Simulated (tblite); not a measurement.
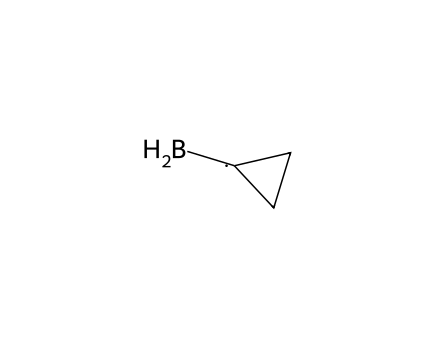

Simulated data, not a measurement (program: tblite).

Skeletal drawing of a molecule. The species is neutral and a spin doublet.

Give its SMILES.

B[C]1CC1

What is the molecular formula?

C3H6B.

An optimisation with GFN2-xTB gave a structure of which point group?

C2.

Timing: the GFN2-xTB harmonic vibrations run behind this (10 atoms in its input) took 0.13 s (wall time) on one thread of Arm Neoverse V1, with a peak memory of 0.18 GiB. The host was shared with other jobs, which can slow a run.
